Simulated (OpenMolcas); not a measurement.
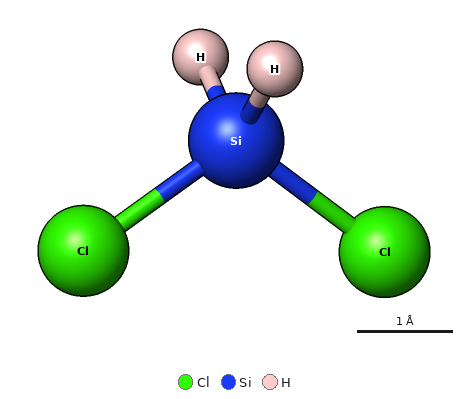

**Figure 1.** The input geometry (ball-and-stick view, seen at a tilt).

**SiH2Cl2: excited-state calculation (part 1 of 3)**

The run: excited-state calculation of SiH2Cl2, SMILES Cl[SiH2]Cl. Method and program: MC-PDFT (ftLSDA)/ANO-RCC-VDZ, DKH2 (OpenMolcas 26.06).

The geometry comes from this level: PBE0-D4/def2-TZVP.

**Input**
```
* Cl2H2Si MC-PDFT

&GATEWAY
  Coord
  5
  bohr
  Cl    -1.95794524    -0.74341826     3.04113625
  Si     0.25851453    -0.13549336    -0.05461309
  Cl    -1.51026912     2.26162423    -2.50199739
  H      0.66518360    -2.57418493    -1.34397322
  H      2.63900253     1.05182156     0.78121278
  Basis
  ANO-RCC-VDZ
  Group
  NoSym
  RICD

&SEWARD

&RASSCF
  FileOrb
  $CurrDir/step2.RasOrb
  Spin
  1
  Nactel
  6 0 0
  Inactive
  22
  Ras2
  5
  CIRoot
  2 2 1
  OrbListing
  NoCore

&MCPDFT
  KSDFT
  FT:LSDA
```

Run on 1 thread of Intel Xeon @ 2.50GHz (Skylake/Cascade Lake), 160 GiB of memory available, shared host.

Launch command:
```bash
export MOLCAS_MEM=1860
pymolcas step15.input > step15.log
```

**What the program printed**
```
--- Start Module: gateway ---

                                              &GATEWAY

                       available to each process: 1.9 GB of memory, 1 thread

++    Symmetry information:
      ---------------------

                    Character Table for C1

                             E
                    a        1  x, y, xy, Rz, z, xz, Ry, yz, Rx, I
--

++    Basis set information:
      ----------------------

      Basis set label: CL.ANO-RCC...4S3P.

      Electronic valence basis set:
      ------------------
      Associated Effective Charge  17.000000 au
      Associated Actual Charge     17.000000 au
      Nuclear Model: Point charge

      Shell  nPrim  nBasis  Cartesian Spherical Contaminant
         s      17       4        X
         p      12       3        X

      Basis set label: SI.ANO-RCC...4S3P.

      Electronic valence basis set:
      ------------------
      Associated Effective Charge  14.000000 au
      Associated Actual Charge     14.000000 au
      Nuclear Model: Point charge

      Shell  nPrim  nBasis  Cartesian Spherical Contaminant
         s      17       4        X
         p      12       3        X

      Basis set label: CL.ANO-RCC...4S3P.

      Electronic valence basis set:
      ------------------
      Associated Effective Charge  17.000000 au
      Associated Actual Charge     17.000000 au
      Nuclear Model: Point charge

      Shell  nPrim  nBasis  Cartesian Spherical Contaminant
         s      17       4        X
         p      12       3        X

      Basis set label: H.ANO-RCC...2S.

      Electronic valence basis set:
      ------------------
      Associated Effective Charge   1.000000 au
      Associated Actual Charge      1.000000 au
      Nuclear Model: Point charge

      Shell  nPrim  nBasis  Cartesian Spherical Contaminant
         s       8       2        X
--

++    Molecular structure info:
      -------------------------

                    ************************************************
                    **** Cartesian Coordinates / bohr, angstrom ****
                    ************************************************

     Center  Label                x              y              z                     x              y              z
        1      CL1             -1.957945      -0.743418       3.041136             -1.036100      -0.393400       1.609300
        2      SI2              0.258515      -0.135493      -0.054613              0.136800      -0.071700      -0.028900
        3      CL3             -1.510269       2.261624      -2.501997             -0.799200       1.196800      -1.324000
        4      H4               0.665184      -2.574185      -1.343973              0.352000      -1.362200      -0.711200
        5      H5               2.639003       1.051822       0.781213              1.396500       0.556600       0.413400

                    ***************************************
                    *    InterNuclear Distances / bohr    *
                    ***************************************

               1 CL1           2 SI2           3 CL3           4 H4            5 H5
    1 CL1      0.000000
    2 SI2      3.855636        0.000000
    3 CL3      6.321157        3.855445        0.000000
    4 H4       5.427863        2.788377        5.427584        0.000000
    5 H5       5.427897        2.788377        5.427665        4.643307        0.000000

                    *******************************************
                    *    InterNuclear Distances / angstrom    *
                    *******************************************

               1 CL1           2 SI2           3 CL3           4 H4            5 H5
    1 CL1      0.000000
    2 SI2      2.040315        0.000000
    3 CL3      3.345012        2.040214        0.000000
    4 H4       2.872301        1.475546        2.872154        0.000000
    5 H5       2.872320        1.475545        2.872197        2.457132        0.000000

                    **************************************
                    *    Valence Bond Angles / degree    *
                    **************************************
                          Atom centers                 Phi
                      4 H4       2 SI2      5 H5       112.74
--

            Nuclear Potential Energy            191.96342106 au

--- Stop Module: gateway /rc=_RC_ALL_IS_WELL_ ---
--- Module gateway spent 1 second ---

--- Start Module: seward ---

                                              &SEWARD

                       available to each process: 1.9 GB of memory, 1 thread

               SEWARD will generate:
                  Multipole Moment integrals up to order  2
                  Kinetic Energy integrals
                  Nuclear Attraction integrals (point charge)
                  One-Electron Hamiltonian integrals
                  Velocity integrals
                  Relativistic Douglas-Kroll-Hess integrals:
                    - Parametrization         : EXP
                    - DKH order of Hamiltonian: 2
                    - DKH order of Properties : 0
                         - multipole moment operators
                         - electric potential operators
                         - contact operators
                  Orbital angular momentum around ( -1.1079   0.4780   0.1677 )
                  Velocity quadrupole around ( -1.1079   0.4780   0.1677 )
                  Atomic mean-field integrals
                  RI decomposed two-electron repulsion integrals stored Cholesky style
                   - acCD auxiliary basis
                   - CD Threshold:   1.00E-04

                   Integrals are discarded if absolute value <: 1.00E-14
                   Integral cutoff threshold is set to       <: 1.00E-16

            Nuclear Potential Energy            191.96342106 au

      Basis set specifications :
      Symmetry species         a
      Basis functions           43

--- Stop Module: seward /rc=_RC_ALL_IS_WELL_ ---
--- Module seward spent 1 second ---

--- Start Module: rasscf ---

                                              &RASSCF

                       available to each process: 1.9 GB of memory, 1 thread

      Header of the ONEINT file:
      --------------------------

      OrdInt status: non-squared

      Cartesian coordinates in angstrom:
      -----------------------------------------------------
      No.  Label        X            Y            Z
      -----------------------------------------------------
       1   CL1       -1.03610000  -0.39340000   1.60930000
       2   SI2        0.13680000  -0.07170000  -0.02890000
       3   CL3       -0.79920000   1.19680000  -1.32400000
       4   H4         0.35200000  -1.36220000  -0.71120000
       5   H5         1.39650000   0.55660000   0.41340000
      -----------------------------------------------------
      Nuclear repulsion energy =  191.96342106

++    Wave function specifications:
      -----------------------------

      Number of closed shell electrons          44
      Number of electrons in active shells       6
      Max number of holes in RAS1 space          0
      Max nr of electrons in RAS3 space          0
      Number of inactive orbitals               22
      Number of active orbitals                  5
      Number of secondary orbitals              16
      Spin quantum number                      0.0
      State symmetry                             1
--

++    Orbital specifications:
      -----------------------

      Symmetry species                           1
                                                 a
      Frozen orbitals                            0
      Inactive orbitals                         22
      Active orbitals                            5
      RAS1 orbitals                              0
      RAS2 orbitals                              5
      RAS3 orbitals                              0
      Secondary orbitals                        16
      Deleted orbitals                           0
      Number of basis functions                 43
--

++    CI expansion specifications:
      ----------------------------

      Number of CSFs                            50
      Number of spin combinations               55
      Number of determinants                   100
      Number of root(s) required                 2
      Root chosen for geometry opt.              2
      CI roots used                              1     2
      weights                                0.500 0.500
      highest root included in the CI            2
      max. size of the explicit Hamiltonian     50
--

++    Optimization specifications:
      ----------------------------

      RASSCF algorithm: LK RI/DF
      Maximum number of macro iterations       200
      Maximum number of SX iterations          100
      Threshold for RASSCF energy            1.000E-08
      Threshold for max MO rotation          1.000E-01
      Threshold for max BLB element          1.000E-04
      Level shift parameter                  5.000E-01
      Make Quasi-Newton update
--

      The MO-coefficients are taken from the file:
      step2.RasOrb
      Title: RASSCF average (pseudo-natural) orbitals

      Total molecular charge    0.00

      ************************************************************************************************************************
      *                                            Wave function control section                                             *
      ************************************************************************************************************************

                                         RASSCF iterations: Energy and convergence statistics
                                         ----------------------------------------------------

          iter iter root      energy       change     param      element    value   shift minimum  type update hh:mm:ss
 Nr of preliminary CI iterations:   1
      Total energies have been shifted. Add                -1000.00 au
        1   1    4    0  -212.40946243    0.00E+00   2.40E-05   23  29 1  2.92E-06   0.21   0.00    SX    NO    0:00:00
        2   1    4    0  -212.40946243   -4.23E-10  -1.15E-05   23  29 1  1.88E-06   0.21   0.00    SX    NO    0:00:00
        3   1    3    0  -212.40946243   -1.30E-10  -6.26E-06   27  30 1 -1.42E-06   0.21   0.00    SX    NO    0:00:00
        4   1    3    0  -212.40946243   -5.98E-11  -3.58E-06   27  30 1 -1.08E-06   0.21   0.00    SX    NO    0:00:00
      Convergence after  4 iterations
        5   1    3    0  -212.40946243   -2.52E-11  -3.58E-06   27  30 1 -8.22E-07   0.21   0.00    SX    NO    0:00:00

      ************************************************************************************************************************
                                                      Wave function printout:
                       occupation of active orbitals, and spin coupling of open shells (u,d: Spin up or down)
      ************************************************************************************************************************

      Note: transformation to natural orbitals
      has been made, which may change the order of the CSFs.

      printout of CI-coefficients larger than  0.05 for root  1
      energy=   -1212.559000
      conf/sym  11111     Coeff  Weight
             1  22200  -0.98735 0.97487
             9  2u20d   0.07936 0.00630
            26  20202   0.06059 0.00367
            35  02220   0.08866 0.00786

      printout of CI-coefficients larger than  0.05 for root  2
      energy=   -1212.259924
      conf/sym  11111     Coeff  Weight
             4  22u0d  -0.98365 0.96756
            13  2ud02  -0.10378 0.01077
            18  u2dud  -0.05884 0.00346
            37  02u2d  -0.08965 0.00804

      Natural orbitals and occupation numbers for root  1
      sym 1:   1.975803   1.988776   1.999059   0.025216   0.011145

      Natural orbitals and occupation numbers for root  2
      sym 1:   1.969243   1.997735   1.004145   0.027807   1.001069

      ************************************************************************************************************************
      *                                                    Final results                                                     *
      ************************************************************************************************************************

++    Final optimization conditions:
      ------------------------------

      Average CI energy                           -1212.40946243
      RASSCF energy for state  2                  -1212.25992449
      Super-CI energy                                -0.00000000
      RASSCF energy change                           -0.00000000
      Max change in MO coefficients              -7.353E-06
      Max non-diagonal density matrix element    -3.576E-06
      Maximum BLB matrix element                 -8.225E-07
      (orbital pair  27,  30 in symmetry   1)
      Norm of electronic gradient            8.294E-02
--

      Final state energy(ies):
      ------------------------

::    RASSCF root number  1 Total energy:  -1212.55900038
::    RASSCF root number  2 Total energy:  -1212.25992449

++    Molecular orbitals:
      -------------------

      Pseudonatural active orbitals and approximate occupation numbers

      Molecular orbitals for symmetry species 1: a

      Orbital                 1         2         3         4         5         6         7         8         9        10
      Energy          -105.2663 -105.1931  -69.0251  -10.6941  -10.6199   -8.0949   -8.0928   -8.0909   -8.0227   -8.0183
      Occ. No.           2.0000    2.0000    2.0000    2.0000    2.0000    2.0000    2.0000    2.0000    2.0000    2.0000
```

Run time: the OpenMolcas run behind this (5 atoms in its input) took 5.1 s of wall time on one thread of Intel Xeon Platinum 8259CL (Skylake/Cascade Lake). The machine was shared with other jobs.
